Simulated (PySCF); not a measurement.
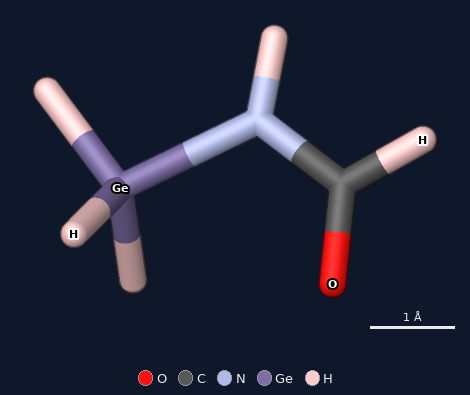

**Figure 1.** The input geometry (stick view, seen at a tilt). Sticks mark near contacts. Bond lengths as drawn: C–H 1.11 Å, C–N 1.35 Å, C–O 1.21 Å, Ge–H 1.53 to 1.54 Å, Ge–N 1.87 Å and H–N 1.01 Å.

# Single-point calculation of CH5GeNO

System: CH5GeNO, SMILES O=C[NH][GeH3].
Method: MP2/def2-SVP, RHF (PySCF 2.14.0).

The geometry comes from this level: PBE0-D4/def2-TZVP.

## Input (calc.py)
```python
# O=C[NH][GeH3]
from pyscf import gto, mp

molecule = gto.M(
    atom='start.xyz',
    basis='def2-svp',
    max_memory=1860,
    verbose=3,
)

calc0 = molecule.RHF()
calc0.conv_tol = 1e-10
calc0.kernel()
if not calc0.converged:
    calc0 = calc0.newton().run(calc0.mo_coeff, calc0.mo_occ)

pt = mp.MP2(calc0, frozen=12).run()
e_tot = pt.e_tot
print(f'total energy: {e_tot:.8f} hartree')
```

## File start.xyz
```
9
CH5GeNO
O      0.520800     0.416700    -1.869900
C      1.124200     0.583600    -0.832300
N      0.627800     0.236100     0.373000
Ge    -1.070300    -0.538700     0.439900
H      2.133000     1.036500    -0.801100
H      1.195200     0.409600     1.186700
H     -1.056500    -1.851700    -0.344900
H     -2.098500     0.452200    -0.108600
H     -1.287200    -0.790600     1.940100
```

Launch command:
```bash
OMP_NUM_THREADS=1 python calc.py
```

## Output
```
converged SCF energy = -2245.08114423733
E(RMP2) = -2245.79342086535  E_corr = -0.712276628020859
E(SCS-RMP2) = -2245.77018455929  E_corr = -0.689040321962439
total energy: -2245.79342087 hartree
```

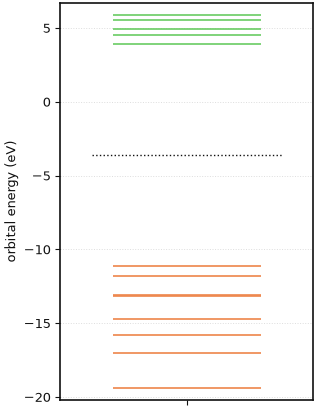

**Figure 2.** Orbital energies near the frontier (SCF reference); the dotted line parts filled from empty levels, and levels within 0.02 eV of each other stand side by side. Highest filled −11.10 eV, lowest empty 3.90 eV, 15.00 eV apart.

## Summary

| quantity | value |
| --- | --- |
| outcome | converged |
| total energy | −2245.793421 hartree |
| SCF energy | −2245.081144 hartree |
| correlation energy | −0.712277 hartree |
| basis functions | 99 |
| HOMO of the SCF reference | −11.10 eV |
| LUMO of the SCF reference | 3.90 eV |
| hardware | 1 thread of Arm Neoverse V1, 24 GiB of memory available, shared host |
| wall time | 3.3 s |
| peak memory | 0.26 GiB |
